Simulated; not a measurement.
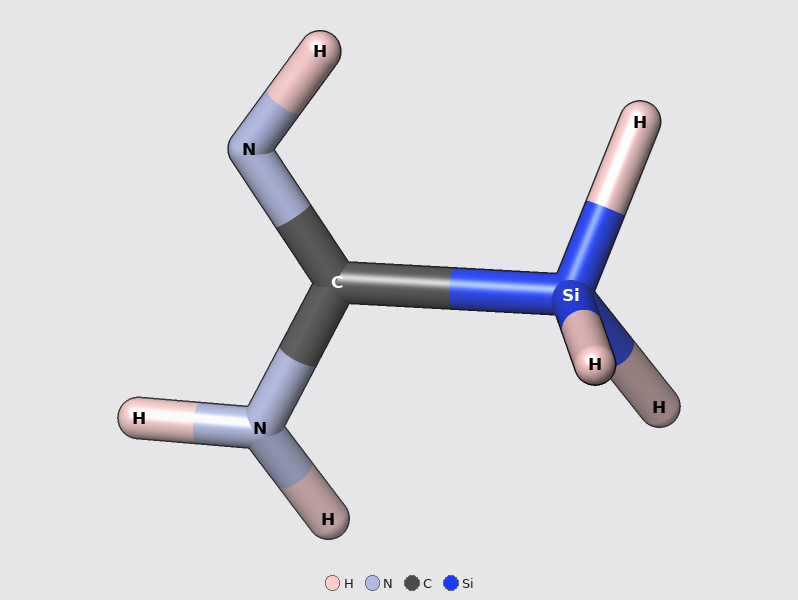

The geometry was computed by an optimisation with PBE0-D4/def2-TZVP. Method: RHF-CCSD(T), frozen core/def2-SVP.

Predict the main results.

The species is CH₆N₂Si.
- T1 diagnostic: 0.014

Cost: a run of the CCSD(T)/def2-SVP calculation behind this (10 atoms in its input) took 2.1 s of wall time on 4 threads of Arm Neoverse V1. The host was shared, so the time is rough. The program was a development build.
